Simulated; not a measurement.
**RbH (model cell, started as zinc blende): from the cell to its phonons**

Aim: the vibrations of RbH (model cell, started as zinc blende), their spectra, and whether the structure is stable.

Method: DFT PBE, scalar-relativistic, plane waves, PAW; PAW set soft_1.

The structure was built from a prototype and need not be the compound's stable phase.

## (1) The structure

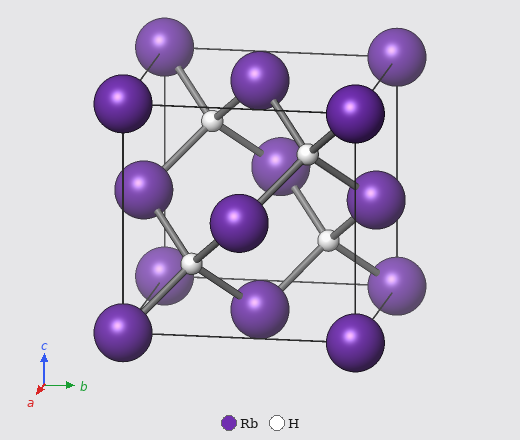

The cell as given, slightly off an axis (rubidium purple, hydrogen white). This picture shows the conventional cell, with its axes. Bonds to atoms that aren't drawn are left out. Some periodic images of atoms are drawn too.

## (2) Bringing the structure to rest

Harmonic phonons are second derivatives at a point where the forces vanish, and they are wanted at zero stress, so atoms and cell are relaxed first.

Contents of input.yaml:

```yaml
crystal:
  lattice:
    - [0.0, 3.16942, 3.16942]
    - [3.16942, 0.0, 3.16942]
    - [3.16942, 3.16942, 0.0]
  atoms:
    - { symbol: Rb, position: [0.0, 0.0, 0.0] }
    - { symbol: H, position: [0.25, 0.25, 0.25] }
kpoints:
  mp_grid: { grid: [6, 6, 6] }
hamiltonian:
  xc: pbe
  pseudopotentials: { kind: paw, paw: { folder: soft_1 } }
scf:
  occupations: { method: gaussian, width: 0.02 }
output:
  forces: true
  stress: true
  eigenvalues: true
  write_density: true
  write_potential: true
  elf: true
  volumetric_format: npy
relax:
  adjacent_minimum: "off"
  f_tol: 0.005
  max_steps: 80
  cell: { stress_tol: 0.05 }
```

Launch:

```bash
> dft run input.yaml --threads 4 --pin off --max-ram 10240MiB --backend cpu --events-out ev --progress --plain --runs-dir out
```

Numbers of over 12 decimals in the logs are rounded to 6 here.

What it wrote:

```text
Engine: dft, x86_64-unknown-linux-gnu
Pseudopotentials: kind: paw
Pseudopotential: Rb, paw, valence charge 9, recommended cutoff 420 eV (normal), soft_1/Rb.paw
Pseudopotential: H, paw, valence charge 1, recommended cutoff 420 eV (normal), soft_1/H.paw
Functional definition: PBE
  parameter kappa = 0.804
  parameter beta = 0.066725
  exchange = pbe_x(kappa = kappa, mu = beta*pi^2/3)
  correlation = pbe_c(beta = beta)
Crystal: 2 atoms, lattice volume = 63.675 Å³
Basis set: ecut = 420 eV, 1243 PW (Γ), exchange–correlation on 60×60×60 points (8 copies of the dense FFT grid, shifted against one another)
Bands: 9, of which v1, the nominal top of the filled ones, is band 5 counted from 1 (4 counted from 0)
Symmetry: 24 space group operations
Space group: F-43m (ITA 216), of the structure as read, at distance tolerance 4.0e-5 Å
k-points: 16 of 216 (time reversal used)
Non-local potential: Rb, projectors of the file, l = 0: 3, l = 1: 2, l = 2: 2
Non-local potential: H, projectors of the file, l = 0: 2, l = 1: 1
PAW form: soft (Blöchl's): semilocal exchange-correlation on the pseudo side does not see the compensation charge
PAW one-centre angular grid: Rb, 110 points (default); XC on 64 Gauss nodes
PAW one-centre angular grid: H, 110 points (default); XC on 64 Gauss nodes
Initial density: superposition of atomic densities (chi_scale 0.1, normalization cell, long waves kept (reshape's long-wave potential 0.00 eV rms))
Initial wavefunctions: pseudopotential atomic-orbital guess
Functional: x = pbe(κ = 0.804, μ = 0.219515), c = pbe(β = 0.066725)
SCF iter   1: F=—  HF=-3284.044066 eV  |F-HF|=—  |Δ(HF+E_count)|=         —  Δρ=4.31e-2  dr2=1.90e0  ethr=3.10e-3  ⟨swp⟩=7.5  Hψ=1176  notcnv=0
preconditioner: auto → none  [insulator: Δε(μ)=4.780 eV  Ē_g=13.579 eV  σ=0.020 eV  W_gap=1.00  n_scr=14 (ndim 8)  ℏωp=13.2 eV  f_vac=0.000  D(μ)=0.00/eV (n_scr^D=0)  ε∞_Penn≈1.9]
SCF iter   2: F=—  HF=-3283.391620 eV  |F-HF|=—  |Δ(HF+E_count)|=   6.52e-1  Δρ=6.83e-3  dr2=6.60e-2  ethr=3.10e-3  ⟨swp⟩=2.8  Hψ=379  notcnv=0
SCF iter   3: F=—  HF=-3283.404065 eV  |F-HF|=—  |Δ(HF+E_count)|=   1.24e-2  Δρ=3.48e-3  dr2=6.26e-3  ethr=6.60e-4  ⟨swp⟩=2.0  Hψ=352  notcnv=0
SCF iter   4: F=—  HF=-3283.411894 eV  |F-HF|=—  |Δ(HF+E_count)|=   7.83e-3  Δρ=3.81e-4  dr2=1.23e-4  ethr=6.26e-5  ⟨swp⟩=3.0  Hψ=274  notcnv=0
SCF iter   5: F=—  HF=-3283.412051 eV  |F-HF|=—  |Δ(HF+E_count)|=   1.57e-4  Δρ=4.37e-5  dr2=1.23e-6  ethr=1.23e-6  ⟨swp⟩=2.1  Hψ=275  notcnv=0
SCF iter   6: F=—  HF=-3283.412063 eV  |F-HF|=—  |Δ(HF+E_count)|=   1.23e-5  Δρ=8.32e-6  dr2=5.69e-8  ethr=1.00e-9  ⟨swp⟩=13.6  Hψ=1353  notcnv=0
SCF iter   7: F=-3283.412063 eV  HF=-3283.412063 eV  |F-HF|=4.87e-10  |Δ(HF+E_count)|=   3.78e-9  Δρ=9.57e-7  dr2=3.77e-10  ethr=5.69e-10  ⟨swp⟩=6.6  Hψ=821  notcnv=0
SCF 1 converged in 7 iterations: F = -3283.412063 eV  dr2 = 3.77e-10
  greatest PAW one-centre occupation: 0.974 electrons in one spin orbital (limit 2), on the Rb atom at site 0 (counted from 0), in its partial waves of l = 0
relax step   1: F+E_penalty+E_count = -3283.41206346 eV  Δ(F+E_penalty+E_count) = +0.000e0 eV  max|allowed force component| = 1.651e-16 eV/Å  Δτ_max = 0.0000 Å  P = +1.208 GPa  Ω = 63.675 Å³  (7 SCF iters, dr2 threshold 1.00e-7 eV, accepted)
Crystal: 2 atoms, lattice volume = 67.892 Å³
Basis set: ecut = 420 eV, 1363 PW (Γ), exchange–correlation on 60×60×60 points (8 copies of the dense FFT grid, shifted against one another)
Initial density: handed on by an earlier stage of this run
Initial wavefunctions: those handed on with the density
iter 1 solved again at ethr=9.61e-5 eV; its pass at ethr=3.10e-3 eV (dr2=9.61e-3 eV) is discarded
SCF iter   1: F=—  HF=-3283.435886 eV  |F-HF|=—  |Δ(HF+E_count)|=         —  Δρ=3.03e-3  dr2=9.88e-3  ethr=9.61e-5  ⟨swp⟩=1.2  Hψ=1288  notcnv=0
preconditioner: auto → none  [insulator: Δε(μ)=3.324 eV  Ē_g=13.643 eV  σ=0.020 eV  W_gap=1.00  n_scr=14 (ndim 8)  ℏωp=12.7 eV  f_vac=0.207  D(μ)=0.00/eV (n_scr^D=0)  ε∞_Penn≈1.9]
SCF iter   2: F=—  HF=-3283.433011 eV  |F-HF|=—  |Δ(HF+E_count)|=   2.88e-3  Δρ=4.50e-4  dr2=2.57e-4  ethr=9.61e-5  ⟨swp⟩=2.0  Hψ=224  notcnv=0
SCF iter   3: F=—  HF=-3283.433247 eV  |F-HF|=—  |Δ(HF+E_count)|=   2.37e-4  Δρ=2.16e-4  dr2=3.07e-5  ethr=2.57e-6  ⟨swp⟩=2.0  Hψ=224  notcnv=0
SCF iter   4: F=—  HF=-3283.433341 eV  |F-HF|=—  |Δ(HF+E_count)|=   9.36e-5  Δρ=1.65e-5  dr2=2.77e-7  ethr=3.07e-7  ⟨swp⟩=2.1  Hψ=261  notcnv=0
SCF iter   5: F=-3283.433342 eV  HF=-3283.433342 eV  |F-HF|=2.81e-8  |Δ(HF+E_count)|=   1.17e-6  Δρ=3.19e-6  dr2=5.15e-9  ethr=2.00e-9  ⟨swp⟩=12.0  Hψ=1190  notcnv=0
SCF 2 converged in 5 iterations: F = -3283.433342 eV  dr2 = 5.15e-9
relax step   2: F+E_penalty+E_count = -3283.43334208 eV  Δ(F+E_penalty+E_count) = -2.128e-2 eV  max|allowed force component| = 2.207e-16 eV/Å  Δτ_max = 0.0000 Å  P = +0.483 GPa  Ω = 67.892 Å³  energy of the carried Pulay correction = -5.380e-4 eV  (5 SCF iters, dr2 threshold 2.00e-7 eV, accepted)
Crystal: 2 atoms, lattice volume = 71.026 Å³
Basis set: ecut = 420 eV, 1411 PW (Γ), exchange–correlation on 60×60×60 points (8 copies of the dense FFT grid, shifted against one another)
iter 1 solved again at ethr=4.44e-5 eV; its pass at ethr=3.10e-3 eV (dr2=4.44e-3 eV) is discarded
SCF iter   1: F=—  HF=-3283.439184 eV  |F-HF|=—  |Δ(HF+E_count)|=         —  Δρ=1.99e-3  dr2=4.55e-3  ethr=4.44e-5  ⟨swp⟩=1.1  Hψ=1276  notcnv=0
preconditioner: auto → none  [insulator: Δε(μ)=3.359 eV  Ē_g=13.591 eV  σ=0.020 eV  W_gap=1.00  n_scr=14 (ndim 8)  ℏωp=12.5 eV  f_vac=0.210  D(μ)=0.00/eV (n_scr^D=0)  ε∞_Penn≈1.8]
SCF iter   2: F=—  HF=-3283.437983 eV  |F-HF|=—  |Δ(HF+E_count)|=   1.20e-3  Δρ=2.92e-4  dr2=1.20e-4  ethr=4.44e-5  ⟨swp⟩=2.0  Hψ=224  notcnv=0
SCF iter   3: F=—  HF=-3283.438108 eV  |F-HF|=—  |Δ(HF+E_count)|=   1.25e-4  Δρ=1.44e-4  dr2=1.54e-5  ethr=1.20e-6  ⟨swp⟩=2.0  Hψ=217  notcnv=0
SCF iter   4: F=-3283.438151 eV  HF=-3283.438151 eV  |F-HF|=4.34e-7  |Δ(HF+E_count)|=   4.29e-5  Δρ=1.06e-5  dr2=1.25e-7  ethr=2.00e-9  ⟨swp⟩=9.6  Hψ=1255  notcnv=0
SCF 3 converged in 4 iterations: F = -3283.438151 eV  dr2 = 1.25e-7
relax step   3: F+E_penalty+E_count = -3283.43815143 eV  Δ(F+E_penalty+E_count) = -4.809e-3 eV  max|allowed force component| = 1.470e-16 eV/Å  Δτ_max = 0.0000 Å  P = +0.061 GPa  Ω = 71.026 Å³  energy of the carried Pulay correction = -9.161e-4 eV  (4 SCF iters, dr2 threshold 2.00e-7 eV, accepted)
[...]
relax step   4: F+E_penalty+E_count = -3283.43819327 eV  Δ(F+E_penalty+E_count) = -4.184e-5 eV  max|allowed force component| = 1.285e-16 eV/Å  Δτ_max = 0.0000 Å  P = +0.005 GPa  Ω = 71.501 Å³  energy of the carried Pulay correction = -9.719e-4 eV  (4 SCF iters, dr2 threshold 9.25e-9 eV, accepted)
Basis set: ecut = 420 eV, 1411 PW (Γ), exchange–correlation on 64×64×64 points (8 copies of the dense FFT grid, shifted against one another)
Initial wavefunctions: pseudopotential atomic-orbital guess (no wavefunctions were taken with the density)
iter 1 solved again at ethr=2.30e-7 eV; its pass at ethr=3.10e-3 eV (dr2=2.30e-5 eV) is discarded
SCF iter   1: F=—  HF=-3283.435377 eV  |F-HF|=—  |Δ(HF+E_count)|=         —  Δρ=2.93e-4  dr2=2.88e-6  ethr=2.30e-7  ⟨swp⟩=3.4  Hψ=1652  notcnv=0
preconditioner: auto → none  [insulator: Δε(μ)=3.408 eV  Ē_g=13.565 eV  σ=0.020 eV  W_gap=1.00  n_scr=14 (ndim 8)  ℏωp=12.4 eV  f_vac=0.193  D(μ)=0.00/eV (n_scr^D=0)  ε∞_Penn≈1.8]
SCF iter   2: F=—  HF=-3283.438328 eV  |F-HF|=—  |Δ(HF+E_count)|=   2.95e-3  Δρ=1.46e-4  dr2=6.22e-7  ethr=2.88e-8  ⟨swp⟩=2.0  Hψ=272  notcnv=0
SCF iter   3: F=—  HF=-3283.439571 eV  |F-HF|=—  |Δ(HF+E_count)|=   1.24e-3  Δρ=1.59e-5  dr2=7.52e-8  ethr=6.22e-9  ⟨swp⟩=2.0  Hψ=273  notcnv=0
SCF iter   4: F=—  HF=-3283.439581 eV  |F-HF|=—  |Δ(HF+E_count)|=   9.73e-6  Δρ=5.91e-6  dr2=3.63e-9  ethr=7.52e-10  ⟨swp⟩=2.1  Hψ=204  notcnv=0
SCF iter   5: F=—  HF=-3283.439582 eV  |F-HF|=—  |Δ(HF+E_count)|=   1.21e-6  Δρ=2.28e-6  dr2=4.21e-10  ethr=3.63e-11  ⟨swp⟩=2.1  Hψ=209  notcnv=0
SCF iter   6: F=—  HF=-3283.439582 eV  |F-HF|=—  |Δ(HF+E_count)|=   2.24e-7  Δρ=5.67e-7  dr2=8.30e-11  ethr=4.21e-12  ⟨swp⟩=2.1  Hψ=209  notcnv=0
SCF iter   7: F=-3283.439582 eV  HF=-3283.439582 eV  |F-HF|=3.26e-10  |Δ(HF+E_count)|=   1.46e-8  Δρ=1.21e-7  dr2=2.00e-11  ethr=1.00e-12  ⟨swp⟩=6.9  Hψ=601  notcnv=0
SCF 5 converged in 7 iterations: F = -3283.439582 eV  dr2 = 2.00e-11
relax step   5: F+E_penalty+E_count = -3283.43958226 eV  Δ(F+E_penalty+E_count) = -1.389e-3 eV  max|allowed force component| = 1.655e-16 eV/Å  Δτ_max = 0.0000 Å  P = +0.021 GPa  Ω = 71.501 Å³  stress off target by 2.13e-2 GPa  SCF on the basis re-selected at this cell (its energy is not comparable with the rows above)  (7 SCF iters)
basis re-selected at this cell: Δ(F+E_penalty+E_count) = -1.389e-3 eV, ΔP = +0.017 GPa vs the last step (what re-selecting the basis moved, of the pressure what is left beyond the Pulay correction that the steps carried, after the strain that the cell walked since its last selection, with what the two solves' SCF thresholds leave and, on support functions, any second-order correction that the steps lacked; it is no measure of the basis error at this ecutwfc). The dense FFT grid was sized anew with the basis: this SCF ran on 32×32×32 points, the steps before it on 30×30×30, so part of this shift can come from that change (see relax.cell in the input reference). [rest of the remark cut]
SCF converged after 7 iterations
Free energy (F): -3283.439582 eV
Harris-Foulkes:  -3283.439582 eV  (|F-HF|=3.26e-10)
Internal energy: -3283.439582 eV  (E = F + TS)
E sigma→0 (E₀):  -3283.439582 eV
Fermi energy:    2.447140 eV
--- Per-component energies (eV) ---
  E_band       = -106.579902
  E_kinetic    = 193.468707
  E_local      = -658.687724  (includes V_loc(G=0)·N_el)
  E_nonlocal   = 188.174430
  E_hartree    = 175.994504
  E_xc         = -132.911799
  E_vxc        = -140.596773  (∫ρ·V_xc dr)
  E_paw        = -2622.865099  (= ΣΔE_a)
  E_vpaw       = -40.926674  (= ΣTr[D̂ρ^β])
  E_aug_tail   = -0.000875  (compensation charges beyond the density's cutoff)
  E_ewald      = -426.611727
  E_smearing   = -0.000000  (= −TS)
  E_closure    = -0.000000  (closes the sum)
  Σ components = -3283.439582   (vs F -3283.439582, Δ=0.00e0)
--- Forces (eV/Å), atoms counted from 1 ---
  atom   1  Rb    -0.00000000     0.00000000     0.00000000
  atom   2  H     -0.00000000     0.00000000     0.00000000
  max |Σ_I F_I| component: 3.35e-16 eV/Å
--- Stress (GPa, compression-positive) ---
        0.021302       0.000000       0.000000
        0.000000       0.021302      -0.000000
        0.000000      -0.000000       0.021302
  P = ⅓ Tr σ = 0.0213 GPa (0.213 kbar)
--- Band table (eV; the first three rows and the last of 16) ---
  k-point 0: bands = ["-25.3471", "-9.3616", "-9.3616", "-9.3616", "-0.5842", "5.6356", "7.0497", "7.0497", "7.0497"]
  k-point 1: bands = ["-25.3440", "-9.4225", "-9.3688", "-9.3688", "-0.3341", "4.9243", "7.1911", "7.1911", "7.9409"]
  k-point 2: bands = ["-25.3377", "-9.5395", "-9.3833", "-9.3833", "0.1743", "4.3936", "7.1122", "7.1122", "8.1854"]
  k-point 15: bands = ["-25.3303", "-9.5541", "-9.4747", "-9.4407", "0.7429", "4.5927", "5.5746", "6.8840", "9.1306"]
--- Relaxed structure (4 steps of the walk, 4 accepted, 1 SCFs on fresh bases) ---
  F+E_penalty+E_count = -3283.43958226 eV   max|allowed force component| = 1.655e-16 eV/Å   (the final SCF, on the basis selected at the relaxed cell)
  cell:  # Å, volume = 71.5015 Å³
    - [0, 3.294289, 3.294289]
    - [3.294289, 0, 3.294289]
    - [3.294289, 3.294289, 0]
  atoms:
    - { symbol: Rb, position: [0, 0, 0] }
    - { symbol: H, position: [0.25, 0.25, 0.25] }
```

Run time: 2 s. Hardware: 4 threads of Intel Xeon Platinum 8488C (Sapphire Rapids), shared host; peak memory 0.48 GiB.

The steps of the relaxation:

| step | energy less that of the first step (eV) | largest force component (eV/Å) | pressure (GPa) | volume (Å³) |
| --- | --- | --- | --- | --- |
| 1 | 0.0000 | 0.0000 | 1.21 | 63.68 |
| 2 | -0.0213 | 0.0000 | 0.48 | 67.89 |
| 3 | -0.0261 | 0.0000 | 0.06 | 71.03 |
| 4 | -0.0261 | 0.0000 | 0.00 | 71.50 |
| 5* | -0.0275 | 0.0000 | 0.02 | 71.50 |

Relaxation steps marked * repeat the geometry before them on a plane-wave basis chosen anew for their cell, so energy and pressure can jump there.

The run keeps the 24 symmetry operations that it works with, so distortions that break them were not tested.

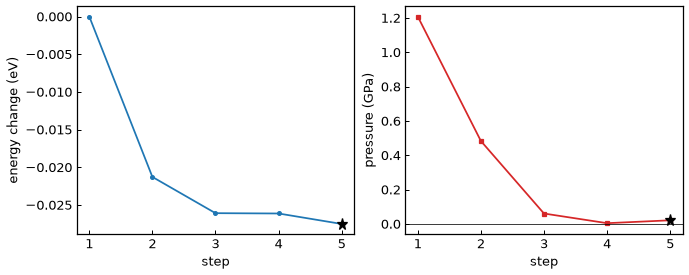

Energy and pressure along the relaxation. Stars mark steps on a basis chosen anew.

| conventional cell, symmetrised | before | after | change |
| --- | --- | --- | --- |
| a (Å) | 6.339 | 6.589 | +3.9 % |
| b (Å) | 6.339 | 6.589 | +3.9 % |
| c (Å) | 6.339 | 6.589 | +3.9 % |
| volume (Å³/atom) | 31.84 | 35.75 | +12.3 % |

Final coordinates:

```
Rb H
1.0
     0.00000    3.29429    3.29429
     3.29429    0.00000    3.29429
     3.29429    3.29429    0.00000
Rb H
1 1
Cartesian
  0.0000 0.0000 0.0000
  1.6471 1.6471 1.6471
```

Numbers from this step:

* pressure: 0.02130 GPa
* gap on the k-mesh: 3.407 eV
* volume per atom: 35.75 Å³
* direct gap on mesh: 3.407 eV

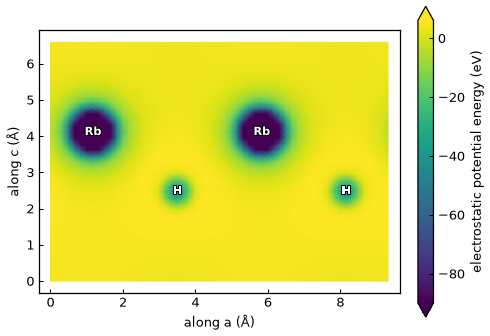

Electrostatic potential energy in the ac plane of a cell with a along [110], b along [-110] and c along [001] of the cube at fractional y = 0.000, with atoms of Rb and H within 0.2 Å of it. With pseudopotentials it is smooth inside the atoms' cores, unlike the true potential. The map starts off the cell's origin, so that atoms lie inside it.

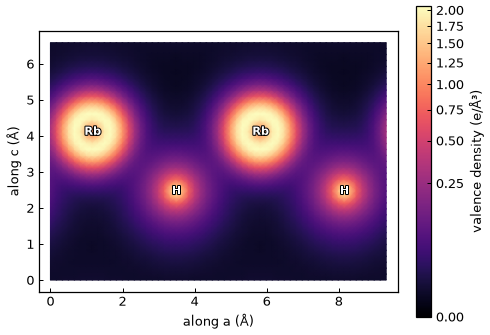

Valence density in the ac plane of a cell with a along [110], b along [-110] and c along [001] of the cube at fractional y = 0.000, with atoms of Rb and H within 0.2 Å of it. It is the smooth field of the valence electrons, not physical close to the nuclei. The map starts off the cell's origin, so that atoms lie inside it. The colour scale is stretched toward low values.

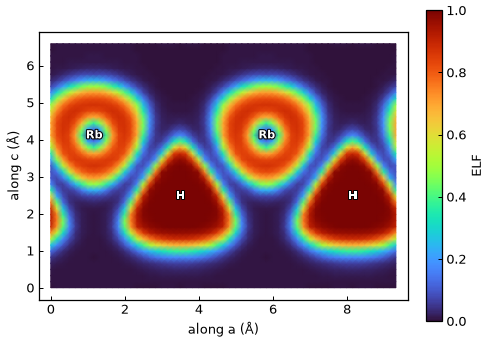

ELF in the ac plane of a cell with a along [110], b along [-110] and c along [001] of the cube at fractional y = 0.000, with atoms of Rb and H within 0.2 Å of it. It is the smooth field of the valence electrons, not physical close to the nuclei. The map starts off the cell's origin, so that atoms lie inside it.

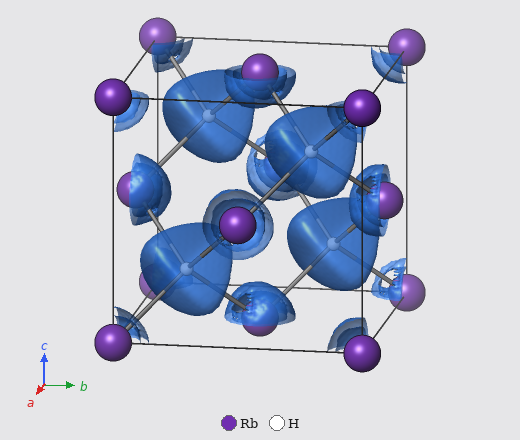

Surface of ELF = 0.85. Bonds to atoms that aren't drawn are left out.

In this step the volume went from 31.84 to 35.75 Å³/atom.

## (3) Relaxation

The relaxation is repeated from its end on the same settings, as a check that it has come to rest.

input.yaml, the sections that differ from step 2:

```yaml
crystal:
  lattice:
    - [0.0, 3.2942885627, 3.2942885627]
    - [3.2942885627, 0.0, 3.2942885627]
    - [3.2942885627, 3.2942885627, 0.0]
  atoms:
    - { symbol: Rb, position: [0.0, 0.0, 0.0] }
    - { symbol: H, position: [0.25, 0.25, 0.25] }
output:
  forces: true
  stress: true
  eigenvalues: true
# kpoints, hamiltonian, scf, relax: as in step 2
```

What it wrote:

```text
[...]
Crystal: 2 atoms, lattice volume = 71.501 Å³
Basis set: ecut = 420 eV, 1411 PW (Γ), exchange–correlation on 64×64×64 points (8 copies of the dense FFT grid, shifted against one another)
Bands: 9, of which v1, the nominal top of the filled ones, is band 5 counted from 1 (4 counted from 0)
Symmetry: 24 space group operations
[...]
k-points: 16 of 216 (time reversal used)
[...]
P = ⅓ Tr σ = 0.0213 GPa (0.213 kbar)
--- Band table (eV; the first three rows and the last of 16) ---
[...]
--- Relaxed structure (1 steps of the walk, 1 accepted, 1 SCFs on fresh bases) ---
[...]
cell:  # Å, volume = 71.5015 Å³
    - [0.0, 3.2942885627, 3.2942885627]
    - [3.2942885627, 0.0, 3.2942885627]
    - [3.2942885627, 3.2942885627, 0.0]
  atoms:
    - { symbol: Rb, position: [0.0, 0.0, 0.0] }
    - { symbol: H, position: [0.25, 0.25, 0.25] }
[key lines of the parts left out:]
SCF converged after 5 iterations
Free energy (F): -3283.439582 eV
Fermi energy:    2.447132 eV
```

Elapsed: 0.71 s, on 4 threads; peak memory 0.46 GiB; 2.1 s of CPU time.

Little changed from the start: no atom moved by 0.005 Å and no cell edge by 0.1 %.

This step gave:

```yaml
pressure: 0.02131 GPa
```

In this step the volume went from 35.75 to 35.75 Å³/atom.

## (4) Relaxing to small forces for the phonons

Phonons need a cell at rest on their own settings, so the relaxation is repeated with tight tolerances on forces and stress, using the mesh and the filling of the phonon run that follows.

input.yaml, the sections that differ from step 3:

```yaml
kpoints:
  mp_grid: { grid: [8, 8, 8] }
scf:
  occupations: { method: fixed }
relax:
  adjacent_minimum: "off"
  f_tol: 0.001
  max_steps: 60
  cell: { stress_tol: 0.01 }
# crystal, hamiltonian, output: as in step 3
```

What it wrote:

```text
[...]
Crystal: 2 atoms, lattice volume = 71.501 Å³
Basis set: ecut = 420 eV, 1411 PW (Γ), exchange–correlation on 64×64×64 points (8 copies of the dense FFT grid, shifted against one another)
Bands: 9, of which v1, the nominal top of the filled ones, is band 5 counted from 1 (4 counted from 0)
Symmetry: 24 space group operations
[...]
k-points: 29 of 512 (time reversal used)
[...]
0.000000       0.000000       0.000512
  P = ⅓ Tr σ = 0.0005 GPa (0.005 kbar)
--- Band table (eV; the first three rows and the last of 29) ---
[...]
--- Relaxed structure (3 steps of the walk, 3 accepted, 1 SCFs on fresh bases) ---
[...]
cell:  # Å, volume = 71.6828 Å³
    - [0, 3.297071, 3.297071]
    - [3.297071, 0, 3.297071]
    - [3.297071, 3.297071, 0]
  atoms:
    - { symbol: Rb, position: [0, 0, 0] }
    - { symbol: H, position: [0.25, 0.25, 0.25] }
[key lines of the parts left out:]
SCF converged after 4 iterations
Free energy (F): -3283.439591 eV
Fermi energy:    0.731814 eV
```

It took 2.2 s on 4 threads; peak memory 0.48 GiB; 7.8 s of CPU time.

Little changed from the start: no atom moved by 0.005 Å and no cell edge by 0.1 %.

This step gave:

- pressure: 5.12e-4 GPa
- gap on the k-mesh: 3.400 eV
- volume per atom: 35.84 Å³

The forces vanish by symmetry and the pressure is 0.001 GPa, within the tolerances set. The cell now holds 35.84 Å³/atom.

(Part 1 of 3 ends here.)

[Logs are printed without paths, hosts, clocks, repeated set-up lines and the standing remarks that a program may print on its own settings, such as how far it seeks lower states.]

[Hosts, paths, dates, database ids (printed as entryN), source tags and the programs' standing remarks are cut or masked in the printed files.]
